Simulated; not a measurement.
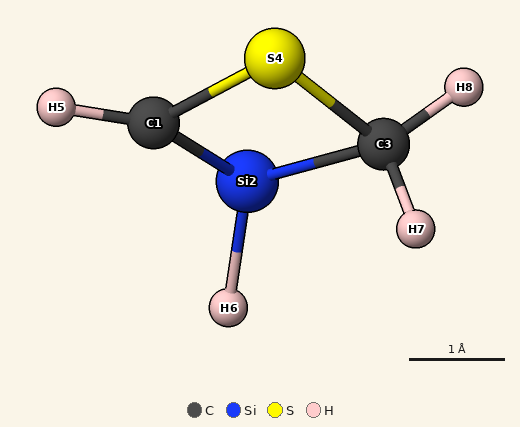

The structure (ball-and-stick view, seen at a tilt; atoms are numbered from 1 in the order of the input).

**What a change does: single-point calculation on C₂H₄SSi**

System: C₂H₄SSi, SMILES C1=[SiH]CS1.
Method of run A: RKS r2SCAN-D4/def2-TZVPP.

The geometry comes from this level: PBE0-D4/def2-TZVP. Text and figures count atoms from 1; the logs count them from 0 in places.

### The input, run A
```yaml
crystal:
  periodic: [false, false, false]
  atoms:
    - {symbol: C, position_ang: [-0.759891, 0.732584, -0.903754]}
    - {symbol: Si, position_ang: [-0.257971, 0.762267, 0.780426]}
    - {symbol: C, position_ang: [0.443501, -0.971952, 0.389630]}
    - {symbol: S, position_ang: [-0.456151, -0.947363, -1.180636]}
    - {symbol: H, position_ang: [-1.250875, 1.337345, -1.655036]}
    - {symbol: H, position_ang: [0.562785, 1.857005, 1.372810]}
    - {symbol: H, position_ang: [1.517221, -0.927244, 0.199453]}
    - {symbol: H, position_ang: [0.201382, -1.842642, 0.997097]}
basis:
  gaussian: {orbitals: def2-TZVPP}
hamiltonian: {xc: r2scan, dispersion: d4}
```

Launched with:
```bash
dft run in.yaml --threads 2 --pin off --events-out ev --progress --plain --max-ram 4352MiB
```

Hardware: 2 threads of Arm Neoverse V1, 95 GiB of memory available, shared host.

### Output (run A)
```
Functional definition: r2SCAN
  parameter k0 = 0.174
  parameter k1 = 0.065
  parameter a1 = 4.9479
  exchange = r2scan_x(k0 = k0, k1 = k1, a1 = a1)
  correlation = r2scan_c
1168 factors; their error is unknown
mean field evaluation 1: about -20834.6636 eV, gradient 7.5e1 eV
mean field evaluation 2: about -20790.7112 eV, gradient 1.3e2 eV
mean field evaluation 4: about -20846.1290 eV, gradient 2.8e1 eV
mean field evaluation 8: about -20848.8088 eV, gradient 2.9e-1 eV
mean field evaluation 16: about -20848.7792 eV, gradient 2.4e-4 eV
mean field -20848.77919970 eV, -766.1785037789 hartree, gradient 2.7e-5 eV, S^2 0.000000; 0 other end points of the search recorded, 0 dependent functions left out
reference -20848.77921062 eV, -766.1785041802 hartree; 23, 23 occupied and 179, 179 virtual orbitals, 1168 factors
Total energy: -20848.82541442 eV, -766.1802021385 hartree
```

The input of run B differs as follows (lines with − go, lines with + come):
```diff
-    - {symbol: C, position_ang: [-0.759891, 0.732584, -0.903754]}
-    - {symbol: Si, position_ang: [-0.257971, 0.762267, 0.780426]}
-    - {symbol: C, position_ang: [0.443501, -0.971952, 0.389630]}
-    - {symbol: S, position_ang: [-0.456151, -0.947363, -1.180636]}
-    - {symbol: H, position_ang: [-1.250875, 1.337345, -1.655036]}
-    - {symbol: H, position_ang: [0.562785, 1.857005, 1.372810]}
-    - {symbol: H, position_ang: [1.517221, -0.927244, 0.199453]}
-    - {symbol: H, position_ang: [0.201382, -1.842642, 0.997097]}
+    - {symbol: C, position_ang: [-0.972588, 0.920595, -1.232318]}
+    - {symbol: Si, position_ang: [-0.409568, 0.766787, 0.654493]}
+    - {symbol: C, position_ang: [0.204672, 0.508191, -1.453923]}
+    - {symbol: S, position_ang: [0.258099, -1.528492, 0.619283]}
+    - {symbol: H, position_ang: [-1.978777, 1.217091, -1.465787]}
+    - {symbol: H, position_ang: [1.025990, 1.178035, 0.808147]}
+    - {symbol: H, position_ang: [1.551603, -1.445300, 0.265519]}
+    - {symbol: H, position_ang: [0.524609, -1.822659, 1.908990]}
```

Predict how the results change.

With the same method and basis, run B lies 53.7 kcal/mol higher.

### Output (run B)
```
Functional definition: r2SCAN
  parameter k0 = 0.174
  parameter k1 = 0.065
  parameter a1 = 4.9479
  exchange = r2scan_x(k0 = k0, k1 = k1, a1 = a1)
  correlation = r2scan_c
1168 factors; their error is unknown
mean field evaluation 1: about -20833.7585 eV, gradient 6.6e1 eV
mean field evaluation 2: about -20685.0445 eV, gradient 1.7e2 eV
mean field evaluation 4: about -20845.0133 eV, gradient 2.4e1 eV
mean field evaluation 8: about -20846.4773 eV, gradient 1.9e-1 eV
mean field evaluation 16: about -20846.4508 eV, gradient 4.6e-4 eV
mean field -20846.45081425 eV, -766.0929371920 hartree, gradient 2.5e-5 eV, S^2 0.000000; 0 other end points of the search recorded, 0 dependent functions left out
reference -20846.45082559 eV, -766.0929376084 hartree; 23, 23 occupied and 179, 179 virtual orbitals, 1168 factors
Total energy: -20846.49772564 eV, -766.0946611535 hartree
```

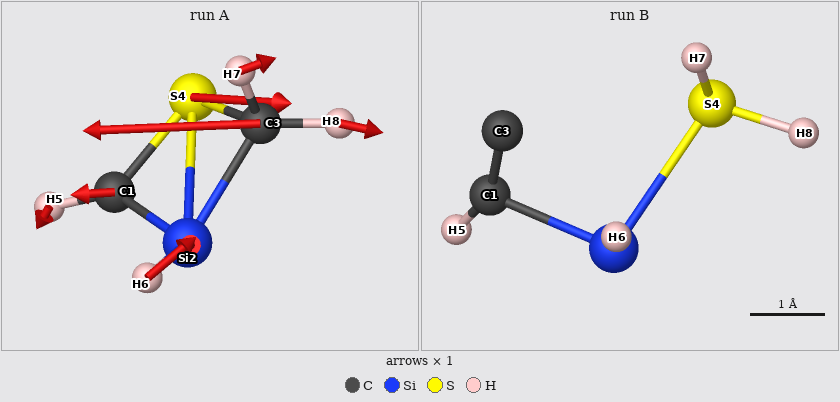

The two input geometries at one scale (ball-and-stick view, seen at a tilt). The red arrows on the first give the shifts of the atoms after the best rigid fit, at true length. C3 moves most after the best rigid fit: 2.43 Å. Largest moves by element: C 2.43 Å, S 1.69 Å, H 0.91 Å, Si 0.47 Å. Among the contacts that change: C3–H8 1.089 → 4.104 Å, C3–H7 1.091 → 2.930 Å, C1–S4 1.729 → 3.308 Å, C1–C3 2.455 → 1.267 Å.

### The two runs side by side

| quantity | run A | run B |
| --- | --- | --- |
| outcome | converged | converged |
| total energy (hartree) | −766.180202 | −766.094661 |
| basis functions | 202 | 202 |
| wall time (shared host) | 6.5 s | 6.5 s |
